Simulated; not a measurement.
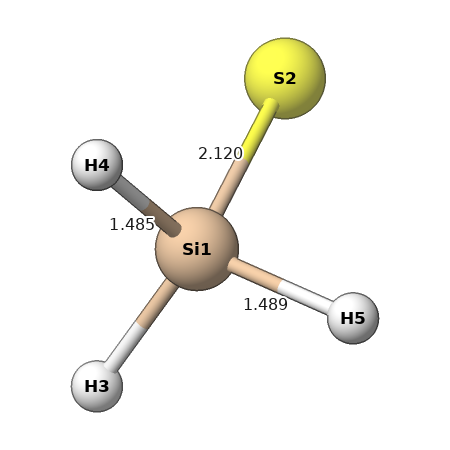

Bond lengths are marked in Å; every bond is drawn as one stick. Charge 0, doublet. The computed structure is the end point of a PBE0-D4/def2-TZVP optimisation. No frequency run is at hand to confirm it as a minimum.

Assign a bond order to each marked bond.

Answer. Si1–S2 single; Si1–H4 single; Si1–H5 single. This is one Lewis structure.

Write the SMILES.

Answer. [SiH3][S]

Cost: the PBE0-D4/def2-TZVP relaxation behind this (5 atoms in its input) needed 33 s of wall time on 2 threads (processor not recorded). The program was a development build.
